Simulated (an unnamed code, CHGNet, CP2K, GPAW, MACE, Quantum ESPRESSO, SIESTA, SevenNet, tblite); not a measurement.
**tblite on twisted Janus MoSSe bilayer, 87.80° (78 atoms): settings against a plane-wave reference**

Wanted: tblite inputs and outputs for twisted Janus MoSSe bilayer, 87.80° (78 atoms), checked against a plane-wave reference.

Main program and level: tblite 0.8.0; the method is named at each step.

### Step 1. Starting point

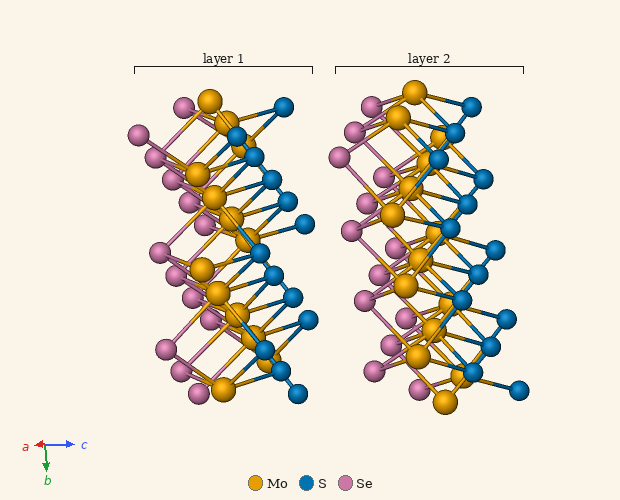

Start, viewed from the side, with the c axis across the page; molybdenum orange, sulfur blue, selenium pink. Some periodic images of atoms are drawn too.

The cell holds 78 atoms: 26 Mo, 26 S and 26 Se. Its edges and angles: a = 11.610 Å, b = 11.610 Å, c = 21.660 Å, α = 90.0°, β = 90.0°, γ = 120.0°. It derives from MoSeS (Janus MoSSe). Janus MoSSe (a = 3.22 Å) under Janus MoSSe (a = 3.22 Å), bilayer, commensurate cell of 13 unit cells a layer, twist 87.80 deg; facing planes 3.2 Å apart; 12 Å of vacuum; layers as built, displaced by a Gaussian of 0.01 Å. Then every atom was moved at random, 0.02 Å r.m.s. a Cartesian component. Regions: layer 1, 39 atoms (13 Mo, 13 S and 13 Se); layer 2, 39 atoms (13 Mo, 13 S and 13 Se). Vacuum lies along c.

The yardstick, on the same geometry:

* method: Kohn-Sham DFT, PBE, PAW, plane waves (unnamed code); cutoff 420 eV, Γ point, fermi-dirac smearing of 0.05 eV; PAW set soft_2
* r.m.s. force component: 0.4502 eV/Å
* longest force: 1.867 eV/Å
* gap (highest filled to lowest empty level): 1.133 eV
* SCF cycles: 14
* time: 79 s on 4 threads of Arm Neoverse V1, shared host
* CPU time: 4.9 min

### Step 2. GFN1-xTB

Method: GFN1-xTB tight binding, diagonalisation.

Input file run.py:

```python
import numpy as np
from ase.io import read
from tblite.ase import TBLite

atoms = read("structure.xyz")
atoms.calc = TBLite(method="GFN1-xTB", electronic_temperature=580, accuracy=1.0, max_iterations=250, mixer_damping=0.4, verbosity=1)
energy = atoms.get_potential_energy()
forces = atoms.get_forces()
print(f"energy {energy:.6f} eV")
print("forces (eV/A)")
for i, (a, f) in enumerate(zip(atoms, forces)):
    print(f"{i:4d} {a.symbol:2s} {f[0]:10.5f} {f[1]:10.5f} {f[2]:10.5f}")
print("charges (e)")
print(np.array2string(atoms.get_charges(), precision=4, suppress_small=True, max_line_width=110, threshold=100000))
```

Input file structure.xyz:

```xyz
78
Lattice="11.60990 0.00000 0.00000 -5.80495 10.05447 0.00000 0.00000 0.00000 21.66000" Properties=species:S:1:pos:R:3 pbc="T T T"
Mo 0.44031 1.82036 7.71941
S 1.78102 0.53942 9.25337
Se 1.74294 0.57240 5.99744
Mo -0.44936 4.85540 7.69753
S 0.86598 3.58723 9.22413
Se 0.88264 3.62534 6.02863
Mo -1.32968 8.00396 7.72764
S 0.01869 6.68481 9.25034
Se 0.00569 6.70231 5.98249
Mo 3.56888 1.02133 7.70078
S -0.93320 9.79486 9.24709
Se -0.87899 9.79788 6.02819
Mo 2.65269 4.11419 7.70013
S 4.02614 2.82521 9.25207
Se 4.01134 2.82651 6.02170
Mo 1.79118 7.21388 7.74345
S 3.15302 5.92047 9.16456
Se 3.11720 5.93204 5.97773
Mo 6.67523 0.26383 7.68843
S 2.19514 8.99925 9.22998
Se 2.22620 9.01665 5.99072
Mo 5.80205 3.36342 7.68150
S 7.18589 2.02567 9.21741
Se 7.13190 2.05946 5.99419
Mo 4.94622 6.45547 7.65118
S 6.19597 5.13944 9.23517
Se 6.26197 5.13150 5.99094
Mo 4.02614 9.56673 7.67414
S 5.38084 8.26417 9.25294
Se 5.38978 8.25713 6.03946
Mo 8.93335 2.55645 7.67587
S 10.27912 1.30758 9.18341
Se 10.26356 1.28285 5.97794
Mo 8.03864 5.63623 7.66634
S -2.27333 4.37369 9.24016
Se -2.26765 4.41713 5.98531
Mo -4.47225 8.79847 7.69580
S -3.11360 7.46575 9.21091
Se -3.11087 7.46544 6.03816
Mo 4.81915 8.46747 14.14571
S 5.30265 6.64389 15.65780
Se 5.30183 6.67345 12.49132
Mo 7.08216 6.15112 14.13510
S 7.54330 4.28924 15.66191
Se 7.51097 4.38365 12.44454
Mo -3.60876 9.25484 14.15849
S -3.17287 7.42181 15.65563
Se -3.14268 7.40451 12.38930
Mo 8.41927 0.72734 14.11691
S 3.08568 9.00317 15.63462
Se 3.06548 8.97744 12.42093
Mo 9.34347 3.83327 14.08766
S 9.73635 2.03653 15.65736
Se 9.74251 1.97882 12.42829
Mo -1.36985 6.90078 14.15806
S -0.99450 5.16237 15.66581
[... 18 atom lines left out ...]
Se 4.43759 3.56723 12.41963
Mo 6.22453 3.04107 14.15178
S 6.67749 1.24766 15.66386
Se 6.64028 1.23650 12.39515
```

The run is started by

```sh
> OMP_NUM_THREADS=1 python run.py > output.txt
```

Output:

```text
------------------------------------------------------------
  cycle        total energy    energy error   density error
------------------------------------------------------------
      1     -235.8150388950  -2.3577568E+02   7.3147359E-01
      2     -103.3052108530   1.3250983E+02   1.0958518E+00
      3      2537.447146492   2.6407524E+03   2.8054725E+00
      4      15.55090783652  -2.5218962E+03   1.0423995E+00
      5     -46.85786091266  -6.2408769E+01   8.3246576E-01
      6      66.44712400778   1.1330498E+02   1.4530165E+00
      7      22.03377905136  -4.4413345E+01   1.2483748E+00
      8     -28.41098250293  -5.0444762E+01   1.1491596E+00
      9     -85.64948050678  -5.7238498E+01   9.8755792E-01
     10     -90.66308544617  -5.0136049E+00   9.3499962E-01
     11     -225.2324211338  -1.3456934E+02   3.7674437E-01
     12     -240.7280994028  -1.5495678E+01   1.9178924E-01
     13     -240.7905354810  -6.2436078E-02   1.9699573E-01
     14     -240.7546437321   3.5891749E-02   2.1036266E-01
     15     -240.7378548986   1.6788833E-02   2.0009958E-01
     16     -240.7425407363  -4.6858377E-03   1.5386978E-01
     17     -240.7463803994  -3.8396631E-03   1.2197053E-01
     18     -240.6853389536   6.1041446E-02   1.1971486E-01
     19     -240.7123782051  -2.7039252E-02   1.1051697E-01
     20     -240.8261439038  -1.1376570E-01   7.9347312E-02
     21     -240.8778655914  -5.1721688E-02   5.9822321E-02
     22     -240.8867367301  -8.8711387E-03   5.5818650E-02
     23     -240.8932304078  -6.4936777E-03   5.0629089E-02
     24     -240.9002782423  -7.0478346E-03   3.3693101E-02
[...]
37     -240.9362000149  -1.7183256E-04   4.6340938E-04
     38     -240.9361934838   6.5311645E-06   4.5120457E-04
     39     -240.9362036827  -1.0198879E-05   2.2070564E-04
     40     -240.9362087260  -5.0433228E-06   9.2526139E-05
     41     -240.9362092961  -5.7016229E-07   5.8436987E-05
     42     -240.9362093644  -6.8240723E-08   4.0122465E-05
     43     -240.9362093842  -1.9801405E-08   2.2291216E-05
     44     -240.9362093856  -1.4433112E-09   1.3450637E-05
------------------------------------------------------------
energy -6556.208201 eV
forces (eV/A)
   0 Mo    0.01000   -0.14680   -1.02237
   1 S     0.04502   -0.12785    0.73669
   2 Se    0.30990   -0.26941   -0.36775
   3 Mo   -0.53151    0.85566   -0.17933
   4 S     0.22966    0.25439    1.38142
   5 Se    0.05959   -0.26575   -0.89515
   6 Mo    0.25643   -0.33129   -0.68159
   7 S    -0.24846   -0.12307    0.83244
   8 Se   -0.02520   -0.03261    0.17978
   9 Mo   -0.28249    0.13146   -0.16556
  10 S     0.35824    0.12702    0.95850
  11 Se   -0.27275   -0.10072   -0.78709
  12 Mo    0.40206   -0.08987   -0.36379
  13 S    -0.06319    0.13803    0.53349
  14 Se   -0.08680    0.03464   -0.59887
  15 Mo   -0.16646   -0.02264   -1.65361
  16 S     0.18272   -0.00863    1.52210
  17 Se   -0.01411    0.02049   -0.11900
  18 Mo    0.18826   -0.31891    0.03133
  19 S     0.39174    0.50641    0.90631
  20 Se   -0.03572   -0.06829   -0.15564
  21 Mo    0.09564   -0.47472    0.32961
  22 S    -0.42132    0.33000    0.86469
  23 Se   -0.00170   -0.01050   -0.51081
[...]
70 S     0.52457   -0.03541    1.26382
  71 Se   -0.01970    0.14830    0.02705
  72 Mo   -0.47933   -0.45333    0.64970
  73 S     0.22589    0.24854    0.69065
  74 Se   -0.10229   -0.15890   -0.20306
  75 Mo   -0.49171   -0.14923   -1.05157
  76 S    -0.17140   -0.08522    0.92732
  77 Se    0.08226    0.20396   -0.29684
charges (e)
[ 0.247  -0.1851 -0.0607  0.2236 -0.184  -0.0567  0.2491 -0.1893 -0.0606  0.2318 -0.1854 -0.0594  0.2361
 -0.1844 -0.057   0.269  -0.1902 -0.0605  0.2356 -0.1891 -0.0587  0.2339 -0.1862 -0.0569  0.2372 -0.1866
 -0.0538  0.2229 -0.187  -0.0577  0.2372 -0.1853 -0.0572  0.2375 -0.1866 -0.0553  0.2396 -0.1876 -0.0594
  0.2512 -0.171  -0.0602  0.2368 -0.1683 -0.0588  0.2472 -0.173  -0.0586  0.2423 -0.172  -0.06    0.2248
 -0.1694 -0.058   0.2554 -0.1677 -0.0615  0.2182 -0.1706 -0.0605  0.2198 -0.1727 -0.0627  0.2217 -0.1688
 -0.0616  0.2325 -0.1717 -0.0608  0.2617 -0.1704 -0.0637  0.2294 -0.1687 -0.064   0.2401 -0.1676 -0.0586]
```

Banners, paths, timers and routine set-up lines are dropped from the logs unmarked, and long logs keep their key lines alone; longer cuts are marked.

Compared with the plane-wave run:

| Quantity | Value |
| --- | --- |
| r.m.s. force component | 0.5198 eV/Å |
| r.m.s. difference of force components | 359.9 meV/Å |
| longest difference of force vectors | 1167 meV/Å |
| force difference over r.m.s. force | 79.93 % |
| slope of forces against the reference's | 0.8469 |
| correlation of force components | 0.7336 |

Length of the force difference by element (eV/Å):

```
element  atoms  mean  most
     Mo     26  0.54  0.78
      S     26  0.83   1.2
     Se     26  0.32  0.82
```

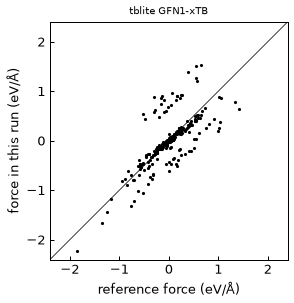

Force components against those of the reference; the line marks equality.

A closer look about S41, picked at random: 11 atoms, nearest first, numbered in the order of the input, with positions taken from that point.

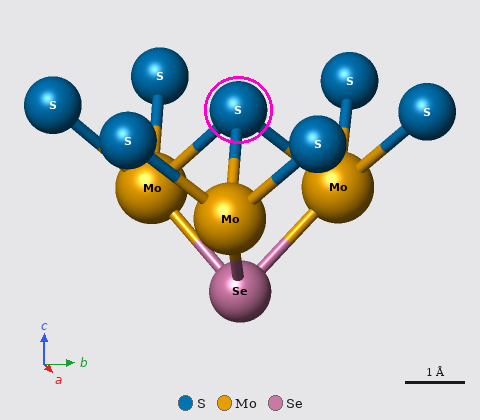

The atoms of the table, within 3.3 Å (arrows a, b, c point along x, y, z); some may hide others; the central atom is ringed.

```
atom      x      y      z  distance (Å)  bonds  Mulliken charge (e)     Fx     Fy  Fz (eV/Å)
 S41   0.00   0.00   0.00          0.00      3                -0.17  -0.10   0.14       0.87
Mo43   1.78  -0.49  -1.52          2.39      6                 0.24   0.30  -0.01      -0.20
Mo73  -1.32  -1.26  -1.57          2.41      6                 0.23  -0.48  -0.45       0.65
Mo40  -0.48   1.82  -1.51          2.42      6                 0.25   0.87   0.01      -0.62
Se42   0.00   0.03  -3.17          3.17      3                -0.06   0.15   0.24      -1.44
 S74  -0.88  -3.06   0.02          3.19      3                -0.17   0.23   0.25       0.69
 S68  -3.13  -0.77  -0.01          3.22      3                -0.17   0.14   0.00       0.59
 S47   3.13   0.78   0.00          3.23      3                -0.17  -0.05   0.08       0.93
 S62   0.87   3.12   0.02          3.24      3                -0.17   0.04   0.17       0.48
 S50  -2.22   2.36  -0.02          3.24      3                -0.17  -0.52  -0.20       1.21
 S44   2.24  -2.35   0.00          3.25      3                -0.17   0.28   0.53       0.73
```

Atoms are counted from 1 here, from 0 in the log.

Forces lie 80 % from the reference's.

### Step 3. What came out

| Quantity | Value |
| --- | --- |
| force difference from the reference | tblite GFN1-xTB, 80 % |

What this shows: Tight binding differs by 80 % (tblite GFN1-xTB); it is another model, with fitted parameters of its own, and the xTB methods hold dispersion. tblite GFN1-xTB, at 80 %: too far off to be of use. Periodic xTB results under one method name differ between programs and library versions. The reference's PBE has no dispersion term, which matters for the binding between molecules or layers. The electronic-structure runs sample only Γ, in a cell whose shortest periodic width is 10 Å.

[Also dropped from logs without a mark: logging warnings of Python, and SIESTA's first energy breakdown and zero terms.]

[Logs are printed without paths, hosts, clocks, repeated set-up lines and the standing remarks that a program may print on its own settings, such as how far it seeks lower states.]

[Hosts, paths, dates, database ids (printed as entryN), source tags and the programs' standing remarks are cut or masked in the printed files.]

[This study's Quantum ESPRESSO runs used version 7.5.]
